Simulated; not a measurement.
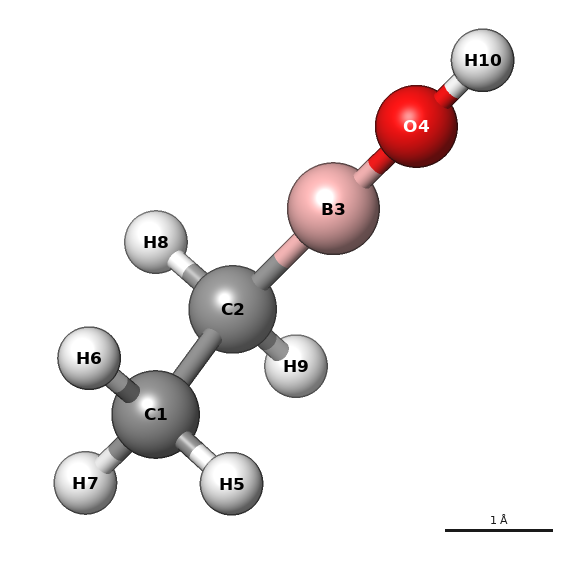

The atoms are numbered. The species has charge +1 and is a spin singlet. The geometry was computed by an optimisation with PBE-D4/def2-SVP. No frequency run is at hand to confirm it as a minimum.

What are the angles C2–C1–H5, C2–C1–H7, C1–C2–B3, C1–C2–H8, B3–C2–H8, C2–B3–O4, B3–O4–H10?

```tsv
angle	degrees
C2–C1–H5	111.7
C2–C1–H7	108.3
C1–C2–B3	115.1
C1–C2–H8	111.8
B3–C2–H8	106.2
C2–B3–O4	179.0
B3–O4–H10	177.4
```

The calculation behind this (10 atoms in its input) needed 58 s (wall time) on 2 threads of Arm Neoverse V1. The host was shared with other jobs. The program was a development build.
